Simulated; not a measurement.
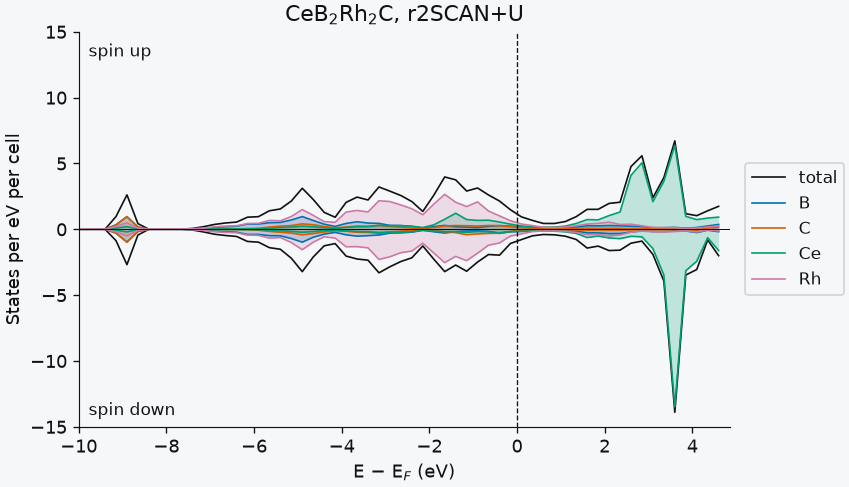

Density of states. Energies are counted from the Fermi level. The partial curves are projected on Löwdin-orthogonalised atomic shells. Spin-down states are drawn negative.

The material is CeB$_{2}$Rh$_{2}$C, space group P1, 6 atoms in the cell.

Method: DFT with r2SCAN, PAW plane waves, Ueff = 3.02 eV on Ce f; Ueff = 2.27 eV on Rh d, spin-polarised, 5×5×4 k mesh, 500 eV cutoff, Fermi-Dirac smearing of 0.027 eV.

> Metal or insulator, and how many states lie at the Fermi level?

It is a metal. The density of states at the Fermi level isn't well fixed here: it changes fast, and within 0.3 eV it runs from 1.3 to 3.5 per eV and cell.

> Which states dominate at the Fermi level?

By projected weight, the states within 0.3 eV of the Fermi level are Rh (45 %), Ce (25 %), B (20 %) and C (15 %).

> What do the unequal spin channels mean for the moment?

The two spin channels differ: the cell has a net moment of 0.9 μB, with spin up in the majority.

The run may have settled in a state above the lowest, so this need not be the ground state. Some starting moments didn't survive the run.

The run behind this (6 atoms in its input) took 3.9 min of wall time on one thread (processor not recorded). The program was a development build.
